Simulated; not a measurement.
## Geometry relaxation of CH5O

System: CH5O, multiplicity 2.
Method: UKS PBE0/def2-SVP.

The input holds or restrains some coordinates. It belongs to a series of runs on one base structure; here: pulled along the bonds that form and break, towards end B.

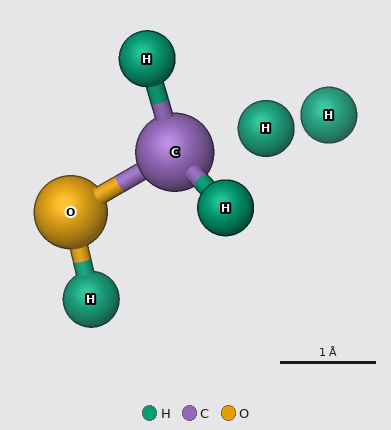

Fig. 1: The starting structure (ball-and-stick view, seen at a tilt).

Key numbers:

| quantity | value |
| --- | --- |
| outcome | converged under the restraints of the input |
| total energy | −3156.5916 eV |
| mean-field energy | −3156.5916 eV |
| ⟨S²⟩ | 0.754 |
| largest force (length of the vector) at the end, held atoms and coordinates included | 2.440 eV/Å |
| hardware | 1 thread of Arm Neoverse V2, 24 GiB of memory available, shared host |
| wall time | 14 s |
| peak memory | 0.12 GiB |

Input file:
```yaml
crystal:
  periodic: [false, false, false]
  atoms:
    - { symbol: H, position_ang: [-0.9139, -0.3292, -0.507] }
    - { symbol: C, position_ang: [0.2182, -0.261, 0.313] }
    - { symbol: O, position_ang: [1.1256, 0.6407, -0.2082] }
    - { symbol: H, position_ang: [-1.7004, -0.3366, -1.0912] }
    - { symbol: H, position_ang: [0.6388, -1.2587, 0.2714] }
    - { symbol: H, position_ang: [-0.1818, 0.0039, 1.29] }
    - { symbol: H, position_ang: [0.8135, 1.5409, -0.0678] }
magnetization:
  spin_polarized: true
  initial_magnetization: 1
basis:
  gaussian: { orbitals: def2-SVP }
hamiltonian:
  xc: pbe0
relax:
  f_tol: 0.15
  max_steps: 25
  restrain:
    - { distance: [0, 3], at: 0.62, k: 30.0 }
    - { distance: [1, 0], at: 2.37, k: 30.0 }
```

Run as:
```bash
dft run input.yaml --threads 1 --pin off --max-ram 2048MiB --backend cpu --events-out ev --progress --plain --runs-dir out
```

Log:
```
The last accepted step is kept in [file] (removed where the run ends without a failure and the disk answers)
Engine: dft, aarch64-unknown-linux-gnu
Functional definition: PBE0
  parameter a = 0.25
  parameter kappa = 0.804
  parameter beta = 0.06672455060314922
  exchange = (1 - a)*pbe_x(kappa = kappa, mu = beta*pi^2/3) + a*exact_x
  correlation = pbe_c(beta = beta)
579 factors; integrals over basis functions are off by at most 4.2e-4 eV
mean field evaluation 1: about -3153.5811 eV, gradient 2.5e1 eV
mean field evaluation 2: about -3151.8827 eV, gradient 3.3e1 eV
mean field evaluation 4: about -3156.2353 eV, gradient 1.5e0 eV
mean field evaluation 8: about -3156.2628 eV, gradient 2.3e-2 eV
mean field -3156.26278990 eV, -115.9905181370 hartree, gradient 6.9e-5 eV, S^2 0.760110; 0 other end points of the search recorded, 0 dependent functions left out
the calculation of the forces begins
reference -3156.26281194 eV, -115.9905189471 hartree; 10, 9 occupied and 43, 44 virtual orbitals, 579 factors
relax step   1: F+E_penalty+E_count = -3156.26278990 eV  Δ(F+E_penalty+E_count) = +0.000e0 eV  max|allowed force component| = 9.540e-1 eV/Å  E_restraint = 16.06839133 eV  max|allowed force component, restraints' pulls added| = 3.242e1 eV/Å  Δτ_max = 0.0000 Å  (24 SCF iters, accepted)
  distance H 0 - H 3 = 0.9798 Å
  distance C 1 - H 0 = 1.3995 Å
these checks for a lower state are left out or cut short: starts, cluster_reference, orbital_swaps, neighbouring_geometries, increment
579 factors; integrals over basis functions are off by at most 3.2e-4 eV
mean field evaluation 16: about -3155.4243 eV, gradient 8.9e0 eV
mean field -3156.41789472 eV, -115.9962181342 hartree, gradient 2.0e-5 eV, S^2 0.754729; 0 other end points of the search recorded, 0 dependent functions left out
the calculation of the forces begins
reference -3156.41791389 eV, -115.9962188384 hartree; 10, 9 occupied and 43, 44 virtual orbitals, 579 factors
relax step   2: F+E_penalty+E_count = -3156.41789472 eV  Δ(F+E_penalty+E_count) = -1.551e-1 eV  max|allowed force component| = 1.277e0 eV/Å  E_restraint = 6.44912857 eV  max|allowed force component, restraints' pulls added| = 1.821e1 eV/Å  Δτ_max = 0.1948 Å  (33 SCF iters, accepted)
  distance H 0 - H 3 = 0.7546 Å
  distance C 1 - H 0 = 1.7283 Å
these checks for a lower state are left out or cut short: starts, cluster_reference, orbital_swaps, neighbouring_geometries, increment
579 factors; integrals over basis functions are off by at most 3.8e-4 eV
mean field -3156.16999831 eV, -115.9871081091 hartree, gradient 2.5e-5 eV, S^2 0.754216; 0 other end points of the search recorded, 0 dependent functions left out
the calculation of the forces begins
reference -3156.17001672 eV, -115.9871087857 hartree; 10, 9 occupied and 43, 44 virtual orbitals, 579 factors
relax step   3: F+E_penalty+E_count = -3156.16999831 eV  Δ(F+E_penalty+E_count) = +2.479e-1 eV  max|allowed force component| = 5.589e0 eV/Å  E_restraint = 1.17825639 eV  max|allowed force component, restraints' pulls added| = 6.795e0 eV/Å  Δτ_max = 0.1951 Å  (34 SCF iters, accepted)
  distance H 0 - H 3 = 0.6375 Å
  distance C 1 - H 0 = 2.0903 Å
these checks for a lower state are left out or cut short: starts, cluster_reference, orbital_swaps, neighbouring_geometries, increment
579 factors; integrals over basis functions are off by at most 4.3e-4 eV
mean field evaluation 32: about -3156.2626 eV, gradient 6.2e0 eV
mean field -3156.59173259 eV, -116.0026065581 hartree, gradient 1.4e-5 eV, S^2 0.754178; 0 other end points of the search recorded, 0 dependent functions left out
the calculation of the forces begins
reference -3156.59175164 eV, -116.0026072582 hartree; 10, 9 occupied and 43, 44 virtual orbitals, 579 factors
relax step   4: F+E_penalty+E_count = -3156.59173259 eV  Δ(F+E_penalty+E_count) = -4.217e-1 eV  max|allowed force component| = 1.677e0 eV/Å  E_restraint = 0.13389417 eV  max|allowed force component, restraints' pulls added| = 5.587e-1 eV/Å  Δτ_max = 0.1977 Å  (29 SCF iters, accepted)
  distance H 0 - H 3 = 0.7137 Å
  distance C 1 - H 0 = 2.3819 Å
these checks for a lower state are left out or cut short: starts, cluster_reference, orbital_swaps, neighbouring_geometries, increment
579 factors; integrals over basis functions are off by at most 4.1e-4 eV
mean field -3156.64223122 eV, -116.0044623483 hartree, gradient 2.5e-5 eV, S^2 0.754191; 0 other end points of the search recorded, 0 dependent functions left out
the calculation of the forces begins
reference -3156.64225043 eV, -116.0044630542 hartree; 10, 9 occupied and 43, 44 virtual orbitals, 579 factors
relax step   5: F+E_penalty+E_count = -3156.64223122 eV  Δ(F+E_penalty+E_count) = -5.050e-2 eV  max|allowed force component| = 4.922e-1 eV/Å  E_restraint = 0.36361141 eV  max|allowed force component, restraints' pulls added| = 4.251e0 eV/Å  Δτ_max = 0.1944 Å  (28 SCF iters, rejected (line search))
  distance H 0 - H 3 = 0.7754 Å
  distance C 1 - H 0 = 2.3798 Å
these checks for a lower state are left out or cut short: starts, cluster_reference, orbital_swaps, neighbouring_geometries, increment
579 factors; integrals over basis functions are off by at most 4.2e-4 eV
mean field -3156.59757923 eV, -116.0028214182 hartree, gradient 1.8e-5 eV, S^2 0.754186; 0 other end points of the search recorded, 0 dependent functions left out
the calculation of the forces begins
reference -3156.59759836 eV, -116.0028221212 hartree; 10, 9 occupied and 43, 44 virtual orbitals, 579 factors
relax step   6: F+E_penalty+E_count = -3156.59757923 eV  Δ(F+E_penalty+E_count) = -5.847e-3 eV  max|allowed force component| = 1.813e0 eV/Å  E_restraint = 0.12485850 eV  max|allowed force component, restraints' pulls added| = 3.715e-1 eV/Å  Δτ_max = 0.0587 Å  (29 SCF iters, accepted)
  distance H 0 - H 3 = 0.7107 Å
  distance C 1 - H 0 = 2.3802 Å
these checks for a lower state are left out or cut short: starts, cluster_reference, orbital_swaps, neighbouring_geometries, increment
579 factors; integrals over basis functions are off by at most 4.1e-4 eV
mean field -3156.62860792 eV, -116.0039617014 hartree, gradient 2.1e-5 eV, S^2 0.754193; 0 other end points of the search recorded, 0 dependent functions left out
the calculation of the forces begins
reference -3156.62862712 eV, -116.0039624070 hartree; 10, 9 occupied and 43, 44 virtual orbitals, 579 factors
relax step   7: F+E_penalty+E_count = -3156.62860792 eV  Δ(F+E_penalty+E_count) = -3.103e-2 eV  max|allowed force component| = 1.301e0 eV/Å  E_restraint = 0.16844119 eV  max|allowed force component, restraints' pulls added| = 1.397e0 eV/Å  Δτ_max = 0.0959 Å  (29 SCF iters, rejected (line search))
  distance H 0 - H 3 = 0.7258 Å
  distance C 1 - H 0 = 2.3756 Å
these checks for a lower state are left out or cut short: starts, cluster_reference, orbital_swaps, neighbouring_geometries, increment
579 factors; integrals over basis functions are off by at most 4.1e-4 eV
mean field evaluation 64: about -3156.5916 eV, gradient 1.7e-4 eV
mean field -3156.59158803 eV, -116.0026012454 hartree, gradient 1.9e-5 eV, S^2 0.754130; 0 other end points of the search recorded, 0 dependent functions left out
the calculation of the forces begins
reference -3156.59160720 eV, -116.0026019498 hartree; 10, 9 occupied and 43, 44 virtual orbitals, 579 factors
relax step   8: F+E_penalty+E_count = -3156.59158803 eV  Δ(F+E_penalty+E_count) = +5.991e-3 eV  max|allowed force component| = 2.008e0 eV/Å  E_restraint = 0.11355867 eV  max|allowed force component, restraints' pulls added| = 1.286e-1 eV/Å  Δτ_max = 0.0480 Å  (29 SCF iters, accepted)
  distance H 0 - H 3 = 0.7067 Å
  distance C 1 - H 0 = 2.3776 Å
```

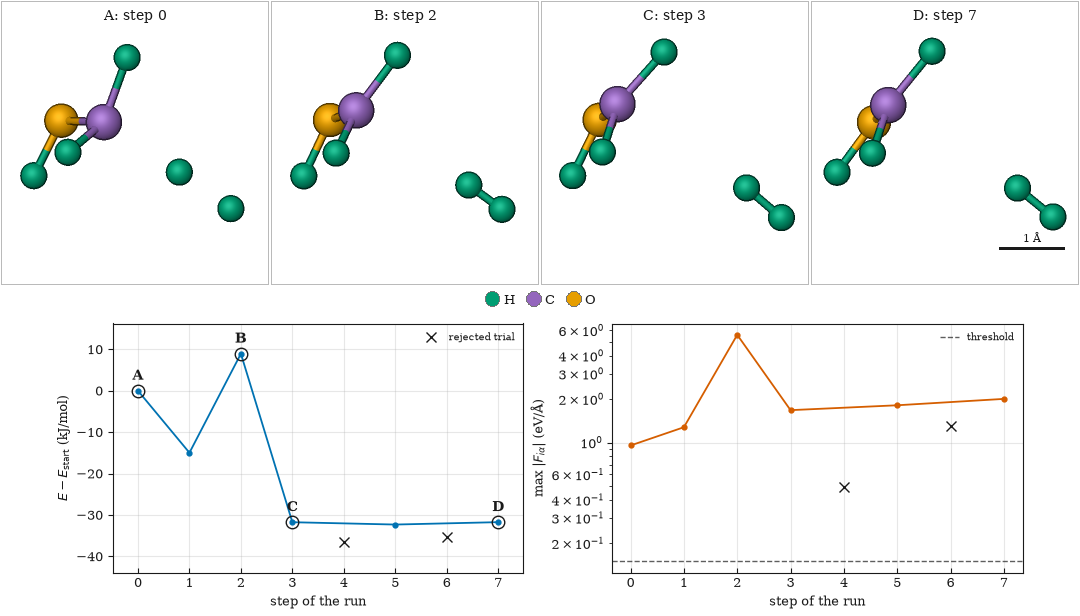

Fig. 2: Frames of the restrained relaxation (ball-and-stick view, seen at a tilt) above the curves, on which the letters mark them (the first geometry is step 0 here and step 1 in the log).

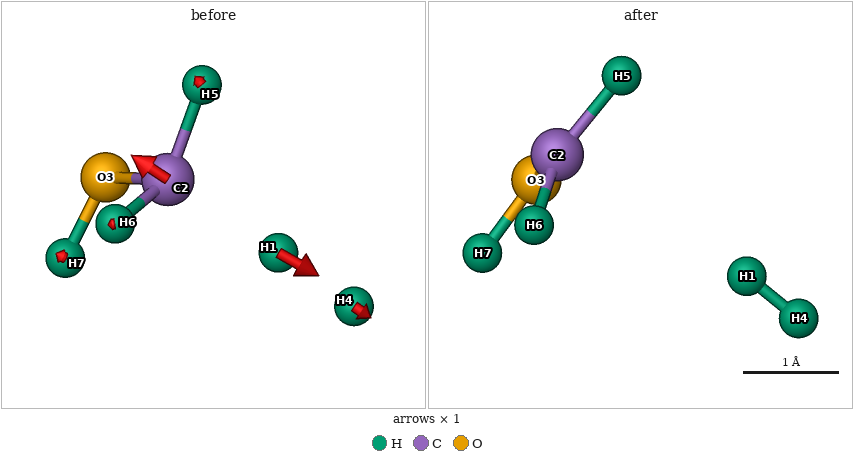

Fig. 3: Before (left) and after (right) the restrained relaxation, at one scale (ball-and-stick view, seen at a tilt). The red arrows give the displacements, at true length. After 7 geometry steps the energy has fallen by 31.7 kJ/mol. The largest force component goes from 0.95 to 2 eV/Å. The line search rejected the trial steps at points 4, 6 (counted from 0) and went back. The atom that moves furthest after the best rigid fit is H1 (0.50 Å). Largest moves by element: H 0.50 Å, C 0.48 Å, O 0.07 Å. Among the contacts that change: H1–H4 0.980 → 0.707 Å, C2–O3 1.381 → 1.353 Å, C2–H5 1.084 → 1.089 Å. New bonds form: H1–H4 (0.98 → 0.71 Å). Among the angles that change: H5–C2–H6 113.7° → 122.3°, O3–C2–H6 114.9° → 120.5°, O3–C2–H5 109.4° → 114.9°. (Atoms are counted from 1 in the order of the input.)

```
579 factors; integrals over basis functions are off by at most 4.1e-4 eV
mean field -3156.59158803 eV, -116.0026012454 hartree, gradient 1.9e-5 eV, S^2 0.754130; 1 other end points of the search recorded, 0 dependent functions left out
the calculation of the forces begins
reference -3156.59160720 eV, -116.0026019498 hartree; 10, 9 occupied and 43, 44 virtual orbitals, 579 factors
Total energy: -3156.59160720 eV, -116.0026019498 hartree
Atom 0 at    -1.307120    -0.380270    -0.815785 Å, force     1.851444    -0.118362     1.261859 eV/Å
Atom 1 at     0.596137    -0.245607     0.602841 Å, force     0.222637     0.027931     0.077235 eV/Å
Atom 2 at     1.106944     0.654212    -0.268304 Å, force    -0.031974    -0.022617     0.030152 eV/Å
Atom 3 at    -1.887732    -0.343824    -1.216973 Å, force    -2.007836     0.113509    -1.382513 eV/Å
Atom 4 at     0.745535    -1.287833     0.324891 Å, force    -0.011635    -0.015036     0.005172 eV/Å
Atom 5 at    -0.145360     0.060268     1.343029 Å, force    -0.027960     0.001571     0.015603 eV/Å
Atom 6 at     0.891596     1.543054     0.030500 Å, force     0.005325     0.013004    -0.007506 eV/Å
Dipole moment:    -0.138046     0.229581     0.183912 e Å
```

Trajectory as extended XYZ (Å, eV, eV/Å), 8 frames, from step=1 to step=8:
```
7
Properties=species:S:1:pos:R:3:forces:R:3 step=1 energy=-3156.26279
H    -0.9139   -0.3292   -0.5070   -0.2085  -0.0395  -0.0847
C     0.2182   -0.2610    0.3130    0.4802   0.9540  -0.7474
O     1.1256    0.6407   -0.2082   -0.3242  -0.4243   0.1339
H    -1.7004   -0.3366   -1.0912    0.3919   0.0001   0.2870
H     0.6388   -1.2587    0.2714    0.0604  -0.5015  -0.0487
H    -0.1818    0.0039    1.2900   -0.3161   0.0580   0.4120
H     0.8135    1.5409   -0.0678   -0.0837  -0.0467   0.0479
7
Properties=species:S:1:pos:R:3:forces:R:3 step=2 energy=-3156.41790
H    -1.0717   -0.3378   -0.6209    0.6012  -0.0530   0.4882
C     0.3264   -0.2533    0.3915    0.7198   0.5645  -0.1456
O     1.1414    0.6487   -0.2103   -0.0007  -0.1670   0.0635
H    -1.6759   -0.3365   -1.0730   -1.2768   0.0030  -0.9626
H     0.6493   -1.2709    0.2739    0.2898  -0.6399  -0.1012
H    -0.1815    0.0084    1.3061   -0.2772   0.2826   0.5874
H     0.8121    1.5413   -0.0671   -0.0562   0.0097   0.0703
7
Properties=species:S:1:pos:R:3:forces:R:3 step=3 energy=-3156.17000
H    -1.2067   -0.3465   -0.7187    5.1801  -0.1169   3.9036
C     0.4824   -0.2463    0.5086    0.0135  -0.3383   0.4173
O     1.1559    0.6572   -0.2160    0.2427   0.2624  -0.2639
H    -1.7159   -0.3380   -1.1023   -5.5890   0.1002  -4.2136
H     0.6600   -1.2867    0.2711    0.2270  -0.2166  -0.1067
H    -0.1855    0.0186    1.3222   -0.0505   0.2973   0.1710
H     0.8100    1.5416   -0.0647   -0.0240   0.0119   0.0923
7
Properties=species:S:1:pos:R:3:forces:R:3 step=4 energy=-3156.59173
H    -1.3033   -0.3825   -0.7954    1.5283  -0.1927   1.1383
C     0.6104   -0.2521    0.6166    0.2412   0.1655  -0.1649
O     1.1684    0.6649   -0.2241   -0.2660  -0.4263   0.2402
H    -1.8708   -0.3133   -1.2227   -1.6772   0.1924  -1.2551
H     0.7192   -1.2977    0.3107    0.0927   0.1928   0.0234
H    -0.1406    0.0386    1.3584    0.0738   0.0959  -0.1000
H     0.8166    1.5421   -0.0432    0.0072  -0.0277   0.1182
7
Properties=species:S:1:pos:R:3:forces:R:3 step=5 energy=-3156.64223 accepted=F
H    -1.2642   -0.2032   -0.8596   -0.4372  -0.1750  -0.2664
C     0.6063   -0.2593    0.6107   -0.0295  -0.2575   0.4689
O     1.1317    0.6349   -0.2378    0.1151   0.4922  -0.3774
H    -1.9221   -0.4332   -1.1994    0.2952   0.1608   0.1428
H     0.7571   -1.2988    0.3440    0.0598  -0.2015  -0.0459
H    -0.1268    0.0407    1.3573   -0.0889   0.0583   0.0779
H     0.8180    1.5189   -0.0150    0.0853  -0.0772   0.0003
7
Properties=species:S:1:pos:R:3:forces:R:3 step=6 energy=-3156.59758
H    -1.3100   -0.3890   -0.8082    1.6619  -0.1910   1.2071
C     0.6001   -0.2500    0.6052    0.2085   0.0947  -0.0014
O     1.1369    0.6561   -0.2499   -0.1892   0.0138   0.1659
H    -1.8809   -0.3250   -1.2266   -1.8132   0.1885  -1.3230
H     0.7345   -1.2949    0.3203    0.0231   0.0797   0.0210
H    -0.1323    0.0593    1.3555    0.0225  -0.0029  -0.0423
H     0.8518    1.5436    0.0038    0.0864  -0.1828  -0.0272
7
Properties=species:S:1:pos:R:3:forces:R:3 step=7 energy=-3156.62861 accepted=F
H    -1.2904   -0.2992   -0.8354    1.1513   0.1693   0.6742
C     0.5980   -0.2525    0.6051    0.1935   0.0040   0.1305
O     1.1109    0.6469   -0.2639   -0.0494   0.0868   0.0075
H    -1.9034   -0.3914   -1.2129   -1.3010  -0.1766  -0.7978
H     0.7508   -1.2951    0.3341   -0.0009  -0.0359  -0.0052
H    -0.1347    0.0563    1.3521   -0.0363  -0.0007   0.0249
H     0.8687    1.5349    0.0211    0.0428  -0.0470  -0.0340
7
Properties=species:S:1:pos:R:3:forces:R:3 step=8 energy=-3156.59159
H    -1.3071   -0.3803   -0.8158    1.8514  -0.1184   1.2619
C     0.5961   -0.2456    0.6028    0.2226   0.0279   0.0772
O     1.1069    0.6542   -0.2683   -0.0320  -0.0226   0.0302
H    -1.8877   -0.3438   -1.2170   -2.0078   0.1135  -1.3825
H     0.7455   -1.2878    0.3249   -0.0116  -0.0150   0.0052
H    -0.1454    0.0603    1.3430   -0.0280   0.0016   0.0156
H     0.8916    1.5431    0.0305    0.0053   0.0130  -0.0075
```
